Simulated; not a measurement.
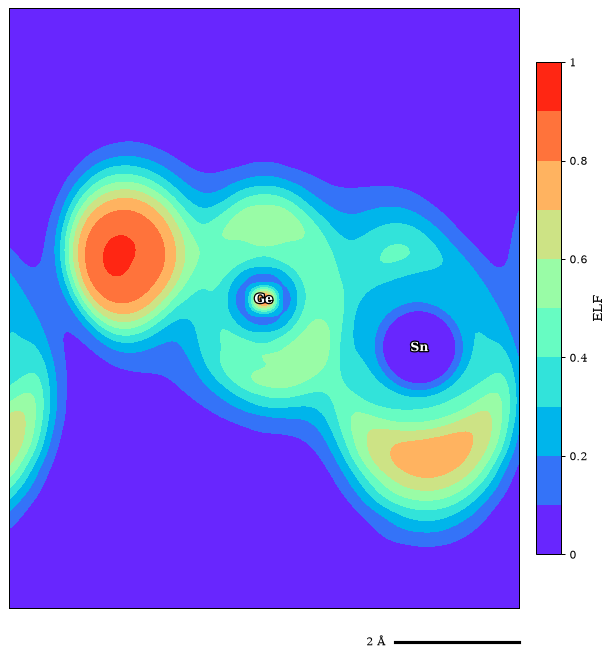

The picture shows: SnGeC (slab). Electron localisation function on the (110) plane of the calculation cell, a cut from vacuum to vacuum.

A point of a scan over the structure, not its minimum; not relaxed (largest force 1.9 eV/Å); PAW files of the earlier set (soft_1); the program warned that a starting moment wasn't kept; spin-polarised, but the moments vanished.

All numbers below come from an electronic-structure code, DFT PBE+D3(BJ), scalar-relativistic, plane waves, PAW.

In a PAW calculation such maps are meaningful between the atoms, not at the nuclei.

```cif
data_structure
_symmetry_space_group_name_H-M 'P 1'
_symmetry_Int_Tables_number 1
_cell_length_a 4.3384
_cell_length_b 4.3384
_cell_length_c 16.2771
_cell_angle_alpha 90.000
_cell_angle_beta 90.000
_cell_angle_gamma 120.000
_cell_volume 265.32
loop_
_atom_site_label
_atom_site_type_symbol
_atom_site_fract_x
_atom_site_fract_y
_atom_site_fract_z
_atom_site_occupancy
Ge1 Ge 0.33333 0.66667 0.29349 1
Sn1 Sn 0.66667 0.33333 0.24574 1
C1 C 0.22222 0.11111 0.32410 1
```

Interpret the plot.

The plane passes through Ge and Sn nuclei.
Atoms just off the plane (C, 0.7 Å away) can leave unmarked features too.
Sn–Ge (2.62 Å): the ELF is about 0.40 at the midpoint.
The features right at Ge lie inside the PAW spheres, where the map follows smoothed inner orbitals and isn't to be read closely.

Time and hardware: the PBE+D3(BJ) relaxation behind this (3 atoms in its input) took 95 s on one thread of Arm Neoverse V2, with a peak memory of 0.52 GiB. Command: `dft run input.yaml --threads 1 --pin off --max-ram 3072MiB --backend cpu --events-out ev --progress --plain --runs-dir out`. The host was shared, so the time is rough. The program was a development build.
